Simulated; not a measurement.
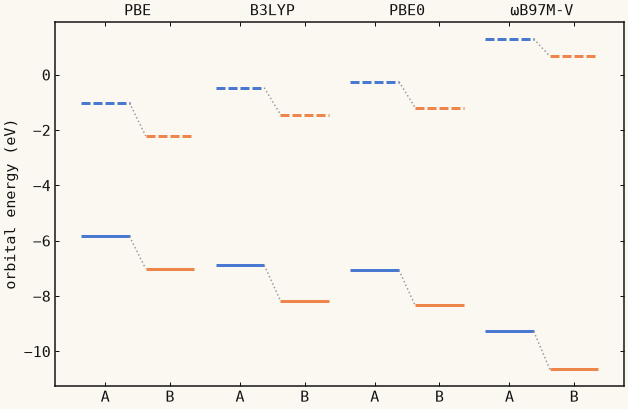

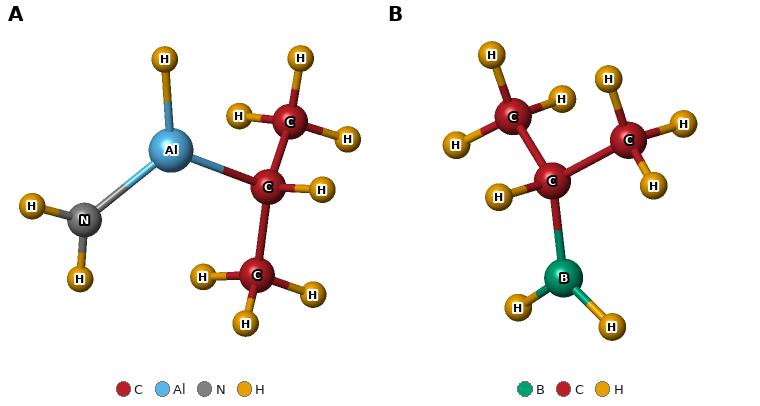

One change: A, C₃H₁₀AlN (SMILES C[CH](C)[AlH][NH2]), becomes B, C₃H₉B (SMILES BC(C)C). AlNH₃ (bound through Al) on C is replaced by BH₂. HOMO (solid) and LUMO (dashed) computed in def2-TZVPP at PBE0-D4/def2-TZVP geometries, both minima by their frequencies, gas phase. Empty levels above zero depend strongly on the basis.

> What does the change do to HOMO and LUMO?

PBE: the HOMO falls by 1.17 eV, the LUMO falls by 1.20 eV, and the separation goes from 4.83 to 4.80 eV. B3LYP: the HOMO falls by 1.28 eV, the LUMO falls by 0.97 eV, and the separation goes from 6.42 to 6.73 eV. PBE0: the HOMO falls by 1.27 eV, the LUMO falls by 0.94 eV, and the separation goes from 6.82 to 7.15 eV. ωB97M-V: the HOMO falls by 1.37 eV, the LUMO falls by 0.63 eV, and the separation goes from 10.57 to 11.32 eV.

> Do the functionals agree on the effect?

They agree on the direction for both levels; the HOMO shift lies between −1.37 and −1.17 eV and the LUMO shift between −1.20 and −0.63 eV, while the separations themselves differ by up to 6.5 eV between functionals.

Known limits of this run: one conformer of each flexible molecule.
